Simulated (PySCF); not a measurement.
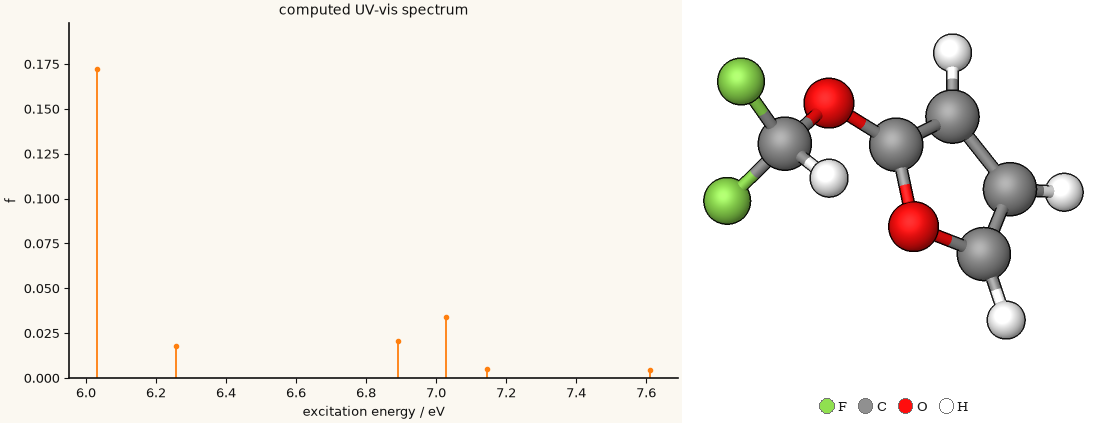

Computed absorption of C₅H₄F₂O₂, SMILES FC(F)Oc1ccco1. Vertical TDDFT excitations, CAM-B3LYP/def2-SVPD in PySCF, at a PBE0-D3(BJ)/def2-SVP geometry (no frequency check), gas phase. The lowest 6 singlet states are shown.

> Does any vertical transition fall in the visible?

No singlet lies below 3.1 eV (beyond 400 nm), so at this level no vertical transition falls in the visible.

> Where is the lowest singlet, and is it bright?

S1 lies at 6.03 eV (206 nm) with f = 0.172, mainly HOMO → LUMO (90 %); it is bright.

> Which of the computed transitions is the brightest, and what character does the calculation give it?

S1 at 6.03 eV (206 nm), f = 0.172, mainly HOMO → LUMO (90 %).

Caveats: one conformer of a flexible molecule; core orbitals are frozen in the response.

The TDDFT CAM-B3LYP/def2-SVPD run behind this (13 atoms in its input) took 28 s (wall time) on one thread of AMD EPYC 9R45, with a peak memory of 1.1 GiB. The host was shared, so the time is rough.
